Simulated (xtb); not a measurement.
**C3H9BP− (SMILES P[BH-]1CCC1) at GFN0-xTB**

What is the vertical singlet–triplet gap of C3H9BP− at GFN0-xTB? 

The results are computed with xtb 6.7.1.

5 further runs of the same task are left out: 5 set aside as unsound or not needed.

## (1) The structure to begin with

C3H9BP−: 14 atoms, total charge -1, spin state singlet. As SMILES, `P[BH-]1CCC1`. Geometry: relaxed at GFN2-xTB. This is one conformer, not always the lowest.

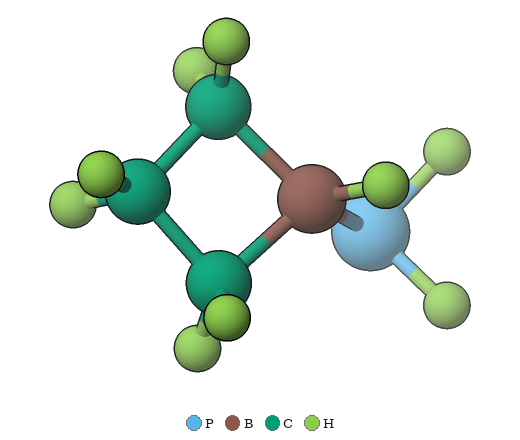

Viewed from a chosen angle; phosphorus blue, boron brown, carbon teal, hydrogen green.

## (2) Energy and forces at GFN0-xTB

File input.inp:

```
$chrg -1
$spin 0
$end
```

File start.xyz:

```xyz
14
C3H9BP
P     -1.88306     1.22053    -0.52438
B      0.01939     0.72699    -0.07581
C      0.14621    -0.27547     1.22789
C      0.68064    -1.37404     0.29485
C      0.59729    -0.52367    -0.98302
H     -1.99166     2.29982     0.34333
H     -1.59942     2.07597    -1.58219
H      0.67759     1.73791    -0.05481
H      0.86768     0.00613     2.00363
H     -0.77250    -0.57461     1.74256
H      0.04625    -2.26758     0.26497
H      1.69868    -1.70347     0.53974
H     -0.06188    -0.96550    -1.73726
H      1.57478    -0.38301    -1.45949
```

Launch:

```sh
$ xtb start.xyz --gfn0 --grad --input input.inp > run.log 2> xtb.err
```

Log:

```text
* xtb version 6.7.1
   ID    Z sym.   atoms
    1   15 P      1
    2    5 B      2
    3    6 C      3-5
    4    1 H      6-14

           -------------------------------------------------
          |                Calculation Setup                |
           -------------------------------------------------

          program call               : xtb start.xyz --gfn0 --grad --input input.inp
          coordinate file            : start.xyz
          omp threads                :                     1

########################################################################
[WARNING] Please study the warnings concerning your input carefully
-1- prog_main_parseArguments: The use of '--gfn0' is discouraged, please use '--gfn 0' next time
########################################################################

           -------------------------------------------------
          |                 G F N 0 - x T B                 |
           -------------------------------------------------

      * Hamiltonian:
        H0-scaling (s, p, d)           2.000000    2.486800    2.270000
        zeta-weighting                 1.000000
      * Dispersion:
        s8                             2.850000
        a1                             0.800000
        a2                             4.600000
        s9                             0.000000
      * Repulsion:
        kExp                           1.500000
        rExp                           1.000000
      * Coulomb:
        alpha                          0.000000
        third order                    atomic
        anisotropic                    false
      * Polar bond correction:
        rad-shift                      0.053700
        strength                      -0.012900
        en-exp                         3.484700
        en-scale                       0.509700

          ...................................................
          :                      SETUP                      :
          :.................................................:
          :  # basis functions                  44          :
          :  # atomic orbitals                  43          :
          :  # shells                           29          :
          :  # electrons                        30          :
          :  electronic temp.          300.0000000     K    :
          :  accuracy                    1.0000000          :
          :  -> integral cutoff          0.2500000E+02      :
          :  -> integral neglect         0.1000000E-07      :
          ...................................................
  Checking positiv definite overlap ...  done.

         #    Occupation            Energy/Eh            Energy/eV
      -------------------------------------------------------------
         1        2.0000           -0.6248363             -17.0027
       ...           ...                  ...                  ...
         9        2.0000           -0.5006508             -13.6234
        10        2.0000           -0.4875584             -13.2671
        11        2.0000           -0.4874915             -13.2653
        12        2.0000           -0.4587319             -12.4827
        13        2.0000           -0.4287068             -11.6657
        14        2.0000           -0.4276493             -11.6369
        15        2.0000           -0.3888913             -10.5823 (HOMO)
        16                         -0.2167741              -5.8987 (LUMO)
        17                         -0.1920206              -5.2251
        18                         -0.1412361              -3.8432
        19                         -0.1395741              -3.7980
        20                         -0.1239974              -3.3741
       ...                                ...                  ...
        43                          0.8928189              24.2948
      -------------------------------------------------------------
                  HL-Gap            0.1721172 Eh            4.6835 eV
             Fermi-level            0.0000000 Eh            0.0000 eV

 EHT (total)                   0 d,  0 h,  0 min,  0.004 sec
 EHT setup                      ...        0 min,  0.000 sec (  1.767%)
 Coordination number            ...        0 min,  0.000 sec (  0.937%)
 EEQ model density              ...        0 min,  0.000 sec (  1.071%)
 D4 Dispersion                  ...        0 min,  0.000 sec (  4.013%)
 Integral evaluation            ...        0 min,  0.001 sec ( 24.978%)
 Cholesky factorization         ...        0 min,  0.000 sec (  1.195%)
 Zeroth order Hamiltonian       ...        0 min,  0.001 sec ( 11.445%)
 Gradient calculation           ...        0 min,  0.002 sec ( 50.507%)

         :::::::::::::::::::::::::::::::::::::::::::::::::::::
         ::                     SUMMARY                     ::
         :::::::::::::::::::::::::::::::::::::::::::::::::::::
         :: total energy             -16.502143714943 Eh    ::
         :: gradient norm              0.029120963466 Eh/a0 ::
         :: HOMO-LUMO gap              4.683548053018 eV    ::
         ::.................................................::
         :: H0 energy                -15.540799220702 Eh    ::
         :: repulsion energy           0.191002250253 Eh    ::
         :: electrostat energy        -1.121706884733 Eh    ::
         :: -> Gsolv                   0.000000000000 Eh    ::
         ::    -> Gsasa                0.000000000000 Eh    ::
         ::    -> Gshift               0.000000000000 Eh    ::
         :: dispersion energy         -0.004741014684 Eh    ::
         :: short-range corr.         -0.025898845077 Eh    ::
         :: add. restraining           0.000000000000 Eh    ::
         :: total charge              -1.000000000000 e     ::
         :::::::::::::::::::::::::::::::::::::::::::::::::::::

           -------------------------------------------------
          |                Property Printout                |
           -------------------------------------------------

    * Orbital Energies and Occupations

         #    Occupation            Energy/Eh            Energy/eV
      -------------------------------------------------------------
         1        2.0000           -0.6248363             -17.0027
       ...           ...                  ...                  ...
         3        2.0000           -0.6079860             -16.5441
         4        2.0000           -0.5904118             -16.0659
         5        2.0000           -0.5621281             -15.2963
         6        2.0000           -0.5487020             -14.9309
         7        2.0000           -0.5225966             -14.2206
         8        2.0000           -0.5100341             -13.8787
         9        2.0000           -0.5006508             -13.6234
        10        2.0000           -0.4875584             -13.2671
        11        2.0000           -0.4874915             -13.2653
        12        2.0000           -0.4587319             -12.4827
        13        2.0000           -0.4287068             -11.6657
        14        2.0000           -0.4276493             -11.6369
        15        2.0000           -0.3888913             -10.5823 (HOMO)
        16                         -0.2167741              -5.8987 (LUMO)
        17                         -0.1920206              -5.2251
        18                         -0.1412361              -3.8432
        19                         -0.1395741              -3.7980
        20                         -0.1239974              -3.3741
        21                         -0.1140648              -3.1039
        22                         -0.0978644              -2.6630
        23                         -0.0958444              -2.6081
        24                         -0.0874458              -2.3795
        25                         -0.0712253              -1.9381
        26                         -0.0699262              -1.9028
       ...                                ...                  ...
        43                          0.8928189              24.2948
      -------------------------------------------------------------
                  HL-Gap            0.1721172 Eh            4.6835 eV
             Fermi-level            0.0000000 Eh            0.0000 eV

     #   Z          covCN         q      C6AA      α(0)
     1  15 P        2.902     0.046   161.909    22.806
     2   5 B        3.760    -0.196    39.498    10.033
     3   6 C        3.786    -0.101    25.122     7.226
     4   6 C        3.922    -0.116    25.360     7.246
     5   6 C        3.786    -0.101    25.116     7.225
     6   1 H        0.977    -0.132     6.819     4.081
     7   1 H        0.977    -0.132     6.820     4.081
     8   1 H        0.923    -0.012     3.273     2.829
     9   1 H        0.924    -0.044     3.944     3.106
    10   1 H        0.924    -0.039     3.831     3.061
    11   1 H        0.924    -0.044     3.938     3.103
    12   1 H        0.924    -0.046     3.990     3.124
    13   1 H        0.924    -0.039     3.831     3.061
    14   1 H        0.924    -0.044     3.945     3.106

 Mol. C6AA /au·bohr⁶  :       2788.782375
 Mol. C8AA /au·bohr⁸  :      78439.175976
 Mol. α(0) /au        :         84.088230

Wiberg/Mayer (AO) data.
largest (>0.10) Wiberg bond orders for each atom

 ---------------------------------------------------------------------------
     #   Z sym  total        # sym  WBO       # sym  WBO       # sym  WBO
 ---------------------------------------------------------------------------
     1  15 P    2.897 --     6 H    0.991     7 H    0.991     2 B    0.852
     2   5 B    3.402 --     1 P    0.852     8 H    0.847     3 C    0.844
                             5 C    0.843
     3   6 C    3.848 --     4 C    1.016     9 H    0.983    10 H    0.980
                             2 B    0.844
     4   6 C    3.990 --     3 C    1.016     5 C    1.016    11 H    0.979
                            12 H    0.979
     5   6 C    3.847 --     4 C    1.016    14 H    0.983    13 H    0.980
                             2 B    0.843
     6   1 H    0.986 --     1 P    0.991
     7   1 H    0.986 --     1 P    0.991
     8   1 H    0.866 --     2 B    0.847
     9   1 H    0.991 --     3 C    0.983
    10   1 H    0.989 --     3 C    0.980
    11   1 H    0.986 --     4 C    0.979
    12   1 H    0.986 --     4 C    0.979
    13   1 H    0.989 --     5 C    0.980
    14   1 H    0.991 --     5 C    0.983
 ---------------------------------------------------------------------------

Topologies differ in total number of bonds
Writing topology from bond orders to xtbtopo.mol

 dipole moment from electron density (au)
     X       Y       Z
   0.8700  -1.1826   0.3112  total (Debye):    3.815

           -------------------------------------------------
          | TOTAL ENERGY              -16.502143714943 Eh   |
          | GRADIENT NORM               0.029120963466 Eh/α |
          | HOMO-LUMO GAP               4.683548053018 eV   |
           -------------------------------------------------

------------------------------------------------------------------------
------------------------------------------------------------------------
 total:
 * wall-time:     0 d,  0 h,  0 min,  0.016 sec
 *  cpu-time:     0 d,  0 h,  0 min,  0.016 sec
 * ratio c/w:     1.000 speedup
 SCF:
 * wall-time:     0 d,  0 h,  0 min,  0.005 sec
 *  cpu-time:     0 d,  0 h,  0 min,  0.005 sec
 * ratio c/w:     1.000 speedup
```

Standard error:

```text
normal termination of xtb
```

It took 0.042 s on 1 thread of Intel Xeon Platinum 8488C (Sapphire Rapids), shared host.

(Continued in part 2 of 2.)
